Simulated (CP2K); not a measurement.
# C4H6 (SMILES CC#CC) at PM3

Aim: the vertical singlet–triplet gap of C4H6 at PM3, from 2 runs. 

The results are computed with CP2K 2026.2.

6 further runs of the same task are left out: 5 that didn't finish, 1 set aside as unsound or not needed.

## 1. The molecule

C4H6: 10 atoms, total charge 0, spin state singlet. As SMILES, `CC#CC`. The coordinates come from a PBE0-D4/def2-TZVP relaxation.

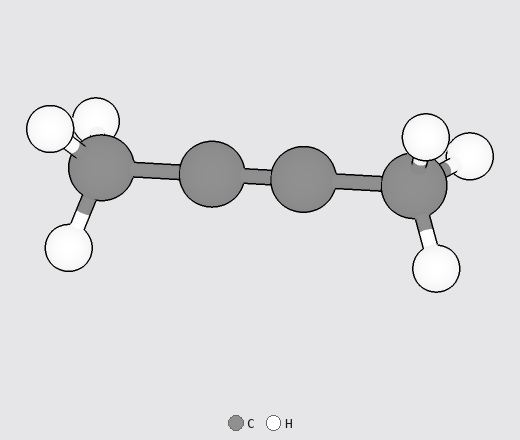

Viewed from a chosen angle; carbon grey, hydrogen white.

## 2. A single-point energy at PM3

The input, calc.inp:

```
&GLOBAL
    PROJECT calc
    RUN_TYPE ENERGY
    PRINT_LEVEL MEDIUM
&END GLOBAL
&FORCE_EVAL
    METHOD QUICKSTEP
    &DFT
        &QS
            METHOD PM3
            EPS_DEFAULT 1.0E-10
            &SE
                &COULOMB
                    CUTOFF [angstrom] 50
                    RC_RANGE [angstrom] 0
                &END COULOMB
                &EXCHANGE
                    CUTOFF [angstrom] 50
                    RC_RANGE [angstrom] 0
                &END EXCHANGE
            &END SE
        &END QS
        &POISSON
            PERIODIC NONE
            POISSON_SOLVER ANALYTIC
        &END POISSON
        &SCF
            SCF_GUESS ATOMIC
            EPS_SCF 1.0E-06
            MAX_SCF 40
            &OT
                MINIMIZER CG
                PRECONDITIONER FULL_SINGLE_INVERSE
            &END OT
            &OUTER_SCF
                EPS_SCF 1.0E-06
                MAX_SCF 10
            &END OUTER_SCF
        &END SCF
        &PRINT
            &MOMENTS
                PERIODIC F
                REFERENCE COM
                MAX_MOMENT 1
            &END MOMENTS
            &MO_CUBES
                NLUMO 5
                NHOMO -1
                WRITE_CUBE F
            &END MO_CUBES
            &HIRSHFELD OFF
            &END HIRSHFELD
        &END PRINT
    &END DFT
    &SUBSYS
        ! vacuum box
        &CELL
            ABC 15.8 16.1 16.4
            PERIODIC NONE
        &END CELL
        &COORD
            C     -0.988400     1.211300    -1.318100
            C     -0.283900     0.351000    -0.385600
            C      0.299800    -0.361500     0.386500
            C      1.005100    -1.221500     1.318700
            H     -1.555600     0.623200    -2.044200
            H     -1.691300     1.865400    -0.795800
            H     -0.291300     1.844700    -1.872600
            H      2.083000    -1.195200     1.139600
            H      0.830200    -0.909200     2.351500
            H      0.675500    -2.259300     1.223000
        &END COORD
        &TOPOLOGY
            &CENTER_COORDINATES
            &END CENTER_COORDINATES
        &END TOPOLOGY
    &END SUBSYS
&END FORCE_EVAL
```

Command:

```sh
$ OMP_NUM_THREADS=1 cp2k.psmp calc.inp > calc.out
```

Standard output:

```text
CP2K| version string:                                       CP2K version 2026.2
[...]
 GLOBAL| Method name                                                        CP2K
[...]
 GLOBAL| Run type                                                         ENERGY
[...]
                             - Atoms:                                         10
[...]
                             - Spherical basis functions:                     22
[...]
 Number of electrons:                                                         22
[...]
     1 OT CG       0.80E-01    0.0     0.36122593       -15.8484849848 -1.58E+01
[...]
     9 OT CG       0.25E+00    0.0     0.00000029       -20.7721887752 -3.18E-11
  *** SCF run converged in     9 steps ***
  Core-core repulsion energy [eV]:                           1230.60134979047280
  Core Hamiltonian energy [eV]:                              -834.29076586883980
  Two-electron integral energy [eV]:                        -1923.10117245104425
  Electronic energy [eV]:                                   -1795.84135209436181
  Total energy [eV]:                                         -565.24000230388913
  Atomic reference energy [eV]:                               566.55769702578766
  Heat of formation [kcal/mol]:                                30.38676456972037
[...]
 SE_DIPOLE| Moment [Debye]         -0.00069068      -0.00024340       0.00025432
 SE_DIPOLE| Derivative [a.u.]       0.00000000       0.00000000       0.00000000
 *** WARNING in qs_scf_post_se.F:140 :: Printing of MO cube files not ***
 *** implemented for Semi-Empirical method.                           ***
 ENERGY| Total FORCE_EVAL ( QS ) energy [hartree]            -20.772188775239393
[...]
```

It took 0.58 s on 1 thread of Arm Neoverse V2, shared host.

## 3. The triplet

The input, molecule.inp:

```
&GLOBAL
    PROJECT_NAME molecule
    RUN_TYPE ENERGY
    PRINT_LEVEL MEDIUM
&END
&FORCE_EVAL
    METHOD Quickstep
    &DFT
        MULTIPLICITY 3
        SPIN_POLARIZED T
        &QS
            METHOD PM3
            EPS_DEFAULT 1.0E-10
            &SE
                &COULOMB
                    CUTOFF [angstrom] 50
                    RC_RANGE [angstrom] 0
                &END
                &EXCHANGE
                    CUTOFF [angstrom] 50
                    RC_RANGE [angstrom] 0
                &END
            &END
        &END
        &POISSON
            PERIODIC NONE
            POISSON_SOLVER ANALYTIC
        &END
        ! self-consistent field
        &SCF
            SCF_GUESS ATOMIC
            EPS_SCF 1.0E-06
            MAX_SCF 40
            &OT
                MINIMIZER CG
                PRECONDITIONER FULL_SINGLE_INVERSE
            &END
            &OUTER_SCF
                EPS_SCF 1.0E-06
                MAX_SCF 10
            &END
        &END
        ! extra output
        &PRINT
            &MOMENTS
                PERIODIC F
                REFERENCE COM
                MAX_MOMENT 1
            &END
            &MO_CUBES
                NLUMO 5
                NHOMO -1
                WRITE_CUBE F
            &END
            &HIRSHFELD OFF
            &END
        &END
    &END
    ! structure
    &SUBSYS
        &CELL
            ABC 15.8 16.1 16.4
            PERIODIC NONE
        &END
        &COORD
            C     -0.988400     1.211300    -1.318100
            C     -0.283900     0.351000    -0.385600
            C      0.299800    -0.361500     0.386500
            C      1.005100    -1.221500     1.318700
            H     -1.555600     0.623200    -2.044200
            H     -1.691300     1.865400    -0.795800
            H     -0.291300     1.844700    -1.872600
            H      2.083000    -1.195200     1.139600
            H      0.830200    -0.909200     2.351500
            H      0.675500    -2.259300     1.223000
        &END
        &TOPOLOGY
            &CENTER_COORDINATES
            &END
        &END
    &END
&END
```

Command:

```sh
$ OMP_NUM_THREADS=1 cp2k.psmp molecule.inp > molecule.out
```

Standard output:

```text
CP2K| version string:                                       CP2K version 2026.2
[...]
 GLOBAL| Method name                                                        CP2K
[...]
 GLOBAL| Run type                                                         ENERGY
[...]
                             - Atoms:                                         10
[...]
                             - Spherical basis functions:                     22
[...]
 Number of electrons:                                                         12
[...]
     1 OT CG       0.80E-01    0.0     0.18097170       -15.8445488982 -1.58E+01
[...]
    19 OT CG       0.68E+00    0.0     0.00000099       -20.6314596175 -3.46E-10
  *** SCF run converged in    19 steps ***
  Core-core repulsion energy [eV]:                           1230.60134979047280
  Core Hamiltonian energy [eV]:                              -830.18404262806473
  Two-electron integral energy [eV]:                        -1923.65574866831639
  Electronic energy [eV]:                                   -1792.01191696222304
  Total energy [eV]:                                         -561.41056717175002
  Atomic reference energy [eV]:                               566.55769702578766
  Heat of formation [kcal/mol]:                               118.69564360026351
[...]
 SE_DIPOLE| Moment [Debye]         -0.02911114      -0.03507737      -0.01031773
 SE_DIPOLE| Derivative [a.u.]       0.00000000       0.00000000       0.00000000
 *** WARNING in qs_scf_post_se.F:140 :: Printing of MO cube files not ***
 *** implemented for Semi-Empirical method.                           ***
 ENERGY| Total FORCE_EVAL ( QS ) energy [hartree]            -20.631459617460216
[...]
```

Wall time 1.1 s (1 thread of Arm Neoverse V2, shared host).

## 4. Outcome

Level: PM3.

| quantity | value |
| --- | --- |
| singlet: total energy | -20.77219 Eh |
| singlet: dipole moment | 0.00 D |
| singlet: heat of formation | 30.4 kcal/mol |
| triplet: total energy | -20.63146 Eh |
| triplet: dipole moment | 0.05 D |
| triplet: heat of formation | 118.7 kcal/mol |
| vertical energy of the triplet above the singlet | 3.829 eV |

In words: At this shape the triplet lies 3.83 eV (88 kcal/mol) above the singlet.
